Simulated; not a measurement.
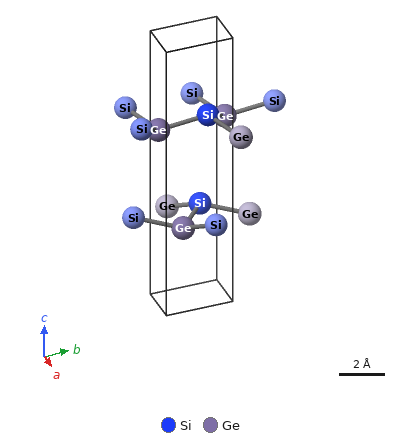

Fig. 1: The structure as given in the input (ball-and-stick view of the cell of the calculation, with the vacuum cut short, seen slightly off an axis; neighbours outside the cell are drawn fainter). Near neighbours in the crystal (not all of them lie inside the picture): Si has 3 Ge at 2.34 Å; Ge has 3 Si at 2.34 Å.

GeSi: single-point calculation

- system: GeSi (slab, 4 atoms in the cell)
- method: DFT PBE+D3(BJ), scalar-relativistic, plane waves, PAW, PAW set soft_1, no spin polarisation

Figures and captions count atoms from 1; the log counts them from 0 in places.

**Input file**
```yaml
crystal:
  lattice:
    - [3.9206508983, 0.0, 0.0]
    - [-1.9603254491, 3.3953832773, 0.0]
    - [0.0, 0.0, 18.6760196397]
  atoms:
    - { symbol: Si, position: [0.3333333333, 0.6666666667, 0.2724354503] }
    - { symbol: Ge, position: [0.6666666667, 0.3333333333, 0.2409506997] }
    - { symbol: Si, position: [0.8333333333, 0.6666666667, 0.5180986006] }
    - { symbol: Ge, position: [0.5, 1.0, 0.48661385] }
basis:
  ecutwfc: 420
kpoints:
  mp_grid: { grid: [9, 9, 1] }
hamiltonian:
  xc: pbe
  pseudopotentials: { kind: paw, paw: { folder: soft_1 } }
  dispersion: d3bj
scf:
  occupations: { method: gaussian, width: 0.1 }
output:
  forces: true
  eigenvalues: true
efield:
  axis: 3
  dipole_correction: true
  ramp_width: 0.04
```

Run on 1 thread of Intel Xeon (Sapphire Rapids), 32 GiB of memory available, shared host.

Run as:
```bash
dft run input.yaml --threads 1 --pin off --max-ram 3072MiB --backend cpu --events-out ev --progress --plain --runs-dir out
```

**What the program printed**
```
Engine: dft, x86_64-unknown-linux-gnu
Pseudopotentials: kind: paw
Pseudopotential: Si, paw, valence charge 4, recommended cutoff 420 eV (normal), [file]
Pseudopotential: Ge, paw, valence charge 14, recommended cutoff 420 eV (normal), [file]
Functional definition: PBE
  parameter kappa = 0.804
  parameter beta = 0.06672455060314922
  exchange = pbe_x(kappa = kappa, mu = beta*pi^2/3)
  correlation = pbe_c(beta = beta)
Crystal: 4 atoms, lattice volume = 248.617 Å³
Basis set: ecut = 420 eV, 4935 PW (Γ), exchange–correlation on 54×54×250 points (8 copies of the dense FFT grid, shifted against one another)
Bands: 22, of which v1, the nominal top of the filled ones, is band 18 counted from 1 (17 counted from 0)
Symmetry: 2 space group operations
Space group: Cm (ITA 8), of the structure as read, at distance tolerance 6.3e-5 Å
k-points: 25 of 81 (time reversal used)
Non-local potential: Si, projectors of the file, l = 0: 2, l = 1: 2, l = 2: 1
Non-local potential: Ge, projectors of the file, l = 0: 2, l = 1: 2, l = 2: 3, l = 3: 1
PAW form: soft (Blöchl's): semilocal exchange-correlation on the pseudo side does not see the compensation charge
PAW one-centre angular grid: Si, 110 points (default); XC on 64 Gauss nodes
PAW one-centre angular grid: Ge, 590 points (default); XC on 64 Gauss nodes
Initial density: superposition of atomic densities (neutral atoms: chi_scale 0, normalization atom)
Initial wavefunctions: pseudopotential atomic-orbital guess
Functional: x = pbe(κ = 0.804, μ = 0.2195149727645171), c = pbe(β = 0.06672455060314922)
SCF iter   1: F=—  HF=-9860.526122 eV  |F-HF|=—  |Δ(HF+E_count)|=         —  Δρ=2.26e-2  dr2=1.36e0  ethr=3.10e-3  p=-0.000 e·Å  D=-2.49e-7 V/Å  ΔV_dip=0.00 eV  dr2_dipole=3.47e-3  V_vac-E_F(+/−)=5.72/5.72 eV  ⟨swp⟩=7.6  Hψ=3031  notcnv=0
efield: sawtooth ramp at fractional position 0.8595 (placed from the atoms, in the widest stretch of the axis that holds none; the zero of the levels goes with the place), width 0.0400; the density the first Hamiltonian is built on has a dipole p = -0.000 e·Å; the dipole correction subtracts the counter field D = -2.49e-7 V/Å, which shifts the + side's vacuum level by +0.00 eV against the − side's; the planar-averaged density in the ramp window peaks in size at 7.8e-7 e/Å³
preconditioner: auto → Resta (q_TF=auto, 1.977 Å⁻¹)  ε∞=2.7  [insulator: Δε(μ)=0.287 eV  Ē_g=7.313 eV  σ=0.100 eV  W_gap=0.96  n_scr=40 (ndim 8)  ℏωp=9.4 eV  f_vac=0.500  D(μ)=0.07/eV (n_scr^D=0)  ε∞_Penn≈2.7  vacuum switching on, ρ_ref=3.9e-3 e/Å³]
SCF iter   2: F=—  HF=-9860.260827 eV  |F-HF|=—  |Δ(HF+E_count)|=   2.65e-1  Δρ=1.23e-2  dr2=4.26e-1  ethr=3.10e-3  p=-0.020 e·Å  D=-1.46e-2 V/Å  ΔV_dip=0.27 eV  dr2_dipole=1.08e-2  V_vac-E_F(+/−)=5.37/5.10 eV  ⟨swp⟩=2.0  Hψ=850  notcnv=0
SCF iter   3: F=—  HF=-9860.260848 eV  |F-HF|=—  |Δ(HF+E_count)|=   2.08e-5  Δρ=5.35e-3  dr2=6.12e-1  ethr=1.18e-3  p=0.083 e·Å  D=6.05e-2 V/Å  ΔV_dip=-1.13 eV  dr2_dipole=3.58e-1  V_vac-E_F(+/−)=4.21/5.34 eV  ⟨swp⟩=3.5  Hψ=1256  notcnv=0
SCF iter   4: F=—  HF=-9860.159146 eV  |F-HF|=—  |Δ(HF+E_count)|=   1.02e-1  Δρ=1.23e-3  dr2=4.66e-3  ethr=1.18e-3  p=-0.009 e·Å  D=-6.58e-3 V/Å  ΔV_dip=0.12 eV  dr2_dipole=1.95e-4  V_vac-E_F(+/−)=4.73/4.60 eV  ⟨swp⟩=3.2  Hψ=1207  notcnv=0
SCF iter   5: F=—  HF=-9860.161365 eV  |F-HF|=—  |Δ(HF+E_count)|=   2.22e-3  Δρ=4.96e-4  dr2=1.39e-3  ethr=1.29e-5  p=-0.012 e·Å  D=-8.56e-3 V/Å  ΔV_dip=0.16 eV  dr2_dipole=5.13e-5  V_vac-E_F(+/−)=4.69/4.53 eV  ⟨swp⟩=2.0  Hψ=692  notcnv=0
SCF iter   6: F=—  HF=-9860.162094 eV  |F-HF|=—  |Δ(HF+E_count)|=   7.29e-4  Δρ=2.38e-4  dr2=6.20e-4  ethr=3.85e-6  p=-0.012 e·Å  D=-8.53e-3 V/Å  ΔV_dip=0.16 eV  dr2_dipole=4.63e-5  V_vac-E_F(+/−)=4.65/4.50 eV  ⟨swp⟩=2.0  Hψ=750  notcnv=0
SCF iter   7: F=—  HF=-9860.162032 eV  |F-HF|=—  |Δ(HF+E_count)|=   6.23e-5  Δρ=8.07e-5  dr2=2.59e-5  ethr=1.72e-6  p=-0.011 e·Å  D=-8.01e-3 V/Å  ΔV_dip=0.15 eV  dr2_dipole=2.47e-7  V_vac-E_F(+/−)=4.63/4.48 eV  ⟨swp⟩=2.0  Hψ=648  notcnv=0
SCF iter   8: F=—  HF=-9860.162042 eV  |F-HF|=—  |Δ(HF+E_count)|=   1.04e-5  Δρ=2.42e-5  dr2=1.76e-6  ethr=7.19e-8  p=-0.011 e·Å  D=-8.14e-3 V/Å  ΔV_dip=0.15 eV  dr2_dipole=2.77e-8  V_vac-E_F(+/−)=4.63/4.48 eV  ⟨swp⟩=2.0  Hψ=931  notcnv=0
SCF iter   9: F=—  HF=-9860.162043 eV  |F-HF|=—  |Δ(HF+E_count)|=   2.79e-7  Δρ=8.49e-6  dr2=3.44e-7  ethr=4.89e-9  p=-0.011 e·Å  D=-8.16e-3 V/Å  ΔV_dip=0.15 eV  dr2_dipole=3.07e-8  V_vac-E_F(+/−)=4.63/4.48 eV  ⟨swp⟩=2.0  Hψ=1000  notcnv=0
SCF iter  10: F=-9860.162043 eV  HF=-9860.162043 eV  |F-HF|=3.08e-8  |Δ(HF+E_count)|=   3.50e-7  Δρ=2.71e-6  dr2=6.13e-8  ethr=2.78e-10  p=-0.011 e·Å  D=-8.13e-3 V/Å  ΔV_dip=0.15 eV  dr2_dipole=2.86e-8  V_vac-E_F(+/−)=4.63/4.48 eV  ⟨swp⟩=8.1  Hψ=2540  notcnv=0
SCF 1 converged in 10 iterations: F = -9860.162043 eV  dr2 = 6.13e-8
  greatest PAW one-centre occupation: 0.998 electrons in one spin orbital (limit 2), on the Ge atom at site 3 (counted from 0), in its partial waves of l = 2
```

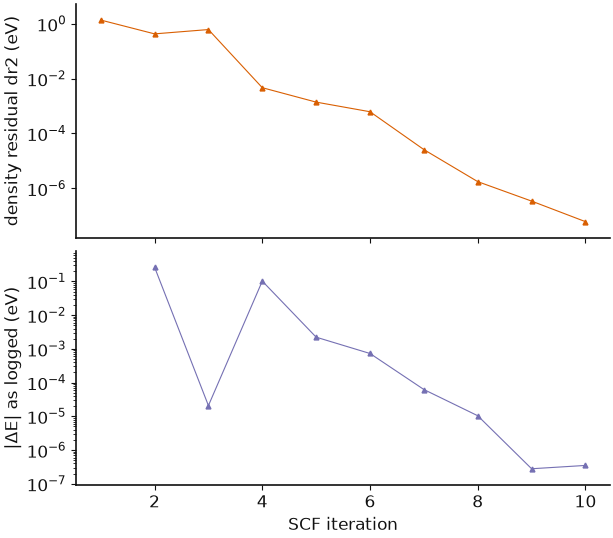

Fig. 2: Convergence of the self-consistent field: density residual dr2 and size of the energy change against the SCF iteration. The residual falls almost steadily, with no more than small rises.

```
SCF converged after 10 iterations
Free energy (F): -9860.162043 eV
Harris-Foulkes:  -9860.162043 eV  (|F-HF|=3.08e-8)
Internal energy: -9860.161805 eV  (E = F + TS)
E sigma→0 (E₀):  -9860.161924 eV
Entropy (-TS):   -0.000238 eV (-0.060 meV/atom)
Fermi energy:    -0.454772 eV
Dipole field:    D = -0.008331 V/Å  (p = -0.011446 e·Å, saw-weighted, corrected)
Work function:   Φ+ = 4.6305 eV   Φ− = 4.4749 eV
Levels:          The Fermi level and band energies are counted from a zero that moves with the ramp; work functions are not
--- Per-component energies (eV) ---
  E_band       = -582.374103
  E_kinetic    = 261.455057
  E_local      = -14274.552418  (includes V_loc(G=0)·N_el)
  E_nonlocal   = 479.387508
  E_hartree    = 6877.144415
  E_xc         = -253.066629
  E_vxc        = -221.125419  (∫ρ·V_xc dr)
  E_paw        = -5047.038245  (= ΣΔE_a)
  E_vpaw       = -581.782389  (= ΣTr[D̂ρ^β])
  E_aug_tail   = 0.000116  (compensation charges beyond the density's cutoff)
  E_efield     = 0.000048  (sawtooth field / dipole correction)
  E_vefield    = -0.048889  (∫n·V_field dr)
  E_ewald      = 2097.381578
  E_disp       = -0.873235  (pairwise vdW)
  E_smearing   = -0.000238  (= −TS)
  E_closure    = -0.000000  (closes the sum)
  Σ components = -9860.162043   (vs F -9860.162043, Δ=0.00e0)
--- Forces (eV/Å), atoms counted from 1 ---
  atom   1  Si     0.00000000     0.00114125     0.15244220
  atom   2  Ge    -0.00000000    -0.00375750     0.02666977
  atom   3  Si     0.00000000     0.00527037    -0.02106888
  atom   4  Ge    -0.00000000    -0.00265495    -0.15794038
  max |Σ_I F_I| component: 1.03e-4 eV/Å
--- Band table (eV; the first three rows and the last of 25) ---
  k-point 0: bands = ["-24.8649", "-24.8355", "-24.8352", "-24.8349", "-24.8047", "-24.8041", "-24.7951", "-24.7946", "-24.7616", "-24.7615", "-11.7951", "-11.7049", "-4.1136", "-3.3637", "-1.2704", "-1.2704", "-1.2238", "-1.2218", "0.7947", "0.8425", "1.6379", "2.9225"]
  k-point 1: bands = ["-24.8642", "-24.8359", "-24.8349", "-24.8345", "-24.8051", "-24.8041", "-24.7948", "-24.7941", "-24.7617", "-24.7606", "-11.6543", "-11.5645", "-4.0624", "-3.4284", "-2.4052", "-2.2747", "-1.5403", "-1.4837", "1.5987", "1.6577", "1.8097", "2.8978"]
  k-point 2: bands = ["-24.8623", "-24.8371", "-24.8349", "-24.8326", "-24.8063", "-24.8041", "-24.7951", "-24.7913", "-24.7620", "-24.7578", "-11.2381", "-11.1500", "-4.7029", "-4.5914", "-3.1850", "-2.5238", "-2.0654", "-2.0007", "1.4432", "1.5788", "1.8019", "2.6624"]
  k-point 24: bands = ["-24.8591", "-24.8381", "-24.8359", "-24.8295", "-24.8073", "-24.8052", "-24.7947", "-24.7879", "-24.7612", "-24.7547", "-10.1934", "-10.1058", "-6.6650", "-6.5988", "-3.7380", "-3.6827", "-2.2733", "-1.5682", "0.8256", "1.2845", "3.7520", "3.8113"]
```

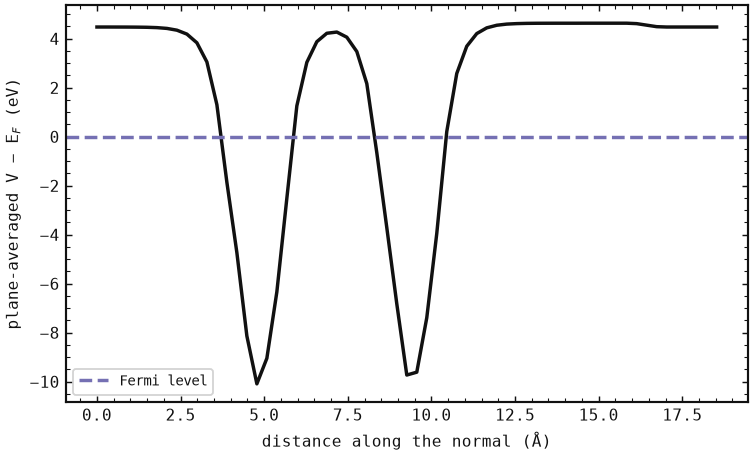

Fig. 3: Plane average of the electrostatic potential energy of an electron across the cell, from the Fermi level. The vacuum level lies 4.63 eV above the Fermi level on the upper side and 4.47 eV on the lower.

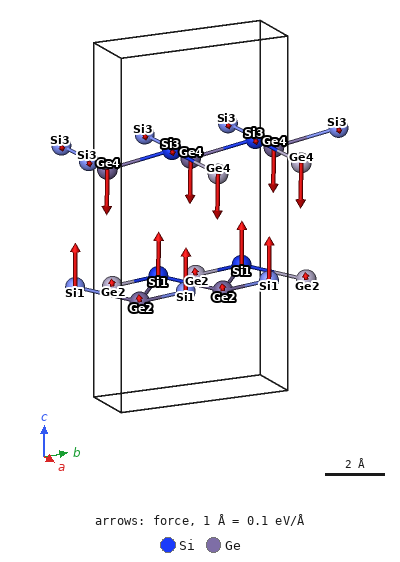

Fig. 4: Forces on the atoms as red arrows (ball-and-stick view of the 1 × 2 repeat of the cell, with the vacuum cut short, seen slightly off an axis; neighbours outside the cell are drawn fainter; atoms are numbered from 1 in the order of the input). The largest act on Ge4 (0.16 eV/Å); Si1 (0.15 eV/Å). The geometry is not a stationary point of this energy.

**Summary**

```csv
quantity,value
outcome,converged
electrons treated,36
free energy,−9860.1620 eV
"work function, top face",4.63 eV
"work function, bottom face",4.47 eV
Fermi energy,−0.455 eV
gap on the k-point mesh,0.31 eV
work function (upper face),4.63 eV
largest force (length of the vector),0.158 eV/Å
wall time,8.3 s
peak memory,0.49 GiB
```
